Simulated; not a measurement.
# P, As and Sb: how the bands change down the column

P, As and Sb in single layers of one structure, each from a PBEsol calculation by the program. They differ in one element alone, P, As and Sb, which stand in one column of the periodic table. Each panel has its zero at its own valence-band top.

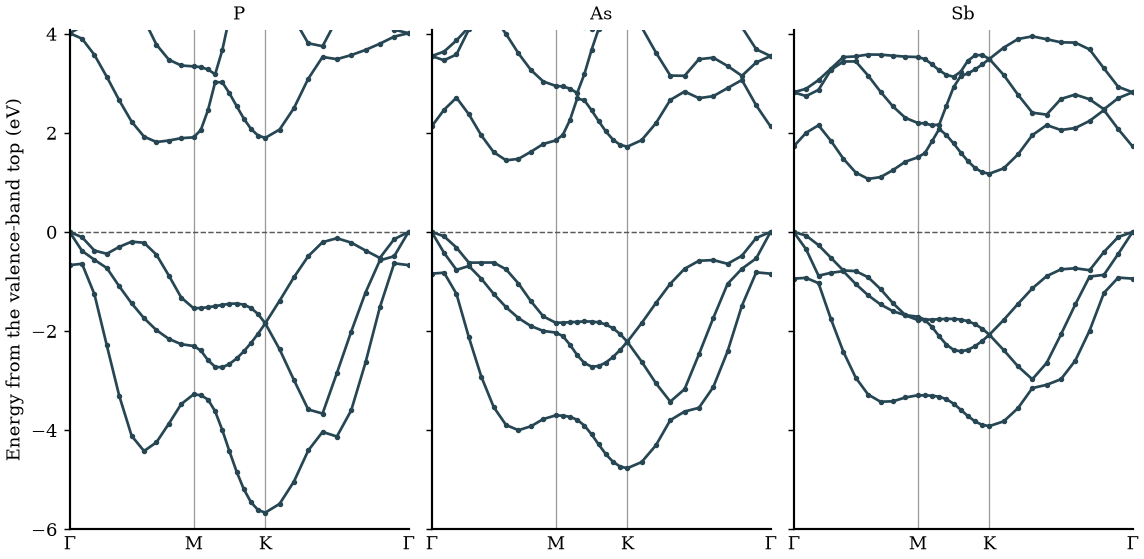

| compound | a (Å) | gap on the path (eV) | kind | valence top | conduction bottom |
| --- | --- | --- | --- | --- | --- |
| P | 3.22 | 1.82 | indirect | Γ | between M and Γ (about 30 % of the way from M) |
| As | 3.53 | 1.45 | indirect | Γ | between M and Γ (about 40 % of the way from M) |
| Sb | 4.01 | 1.07 | indirect | Γ | between M and Γ (about 40 % of the way from M) |

From P to Sb the gap falls at each step, from 1.82 to 1.07 eV. All three gaps are indirect on this path. Spin–orbit coupling is left out, which matters most for the heaviest of them.

What the underlying runs cost (SCF and bands, PBEsol, 2 atoms, cutoff 420 eV), on shared hosts:

| formula | k-mesh | hardware | wall time |
| --- | --- | --- | --- |
| P | 9×9×1 | 4 threads of Arm Neoverse V2 | 0.99 s |
| As | 6×6×1 | 4 threads of Arm Neoverse V1 | 1.8 s |
| Sb | 6×6×1 | 8 threads of Arm Neoverse V2 | 1.3 s |
